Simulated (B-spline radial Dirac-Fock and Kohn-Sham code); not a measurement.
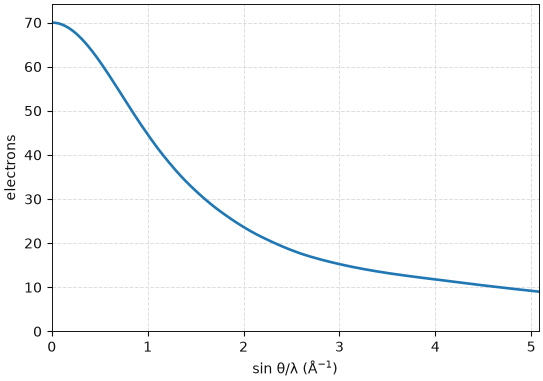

The X-ray form factor f against sin θ/λ. Computed with a B-spline radial code: the spherical Dirac–Fock density (average of configuration).

**The nuclear charge is 110. What is the species?**

Ds⁴⁰⁺: f(0) = 70 electrons, so the charge is 110 − 70 = +40.

**What is f at sin θ/λ = 0.93 Å⁻¹?**

46.9 electrons.
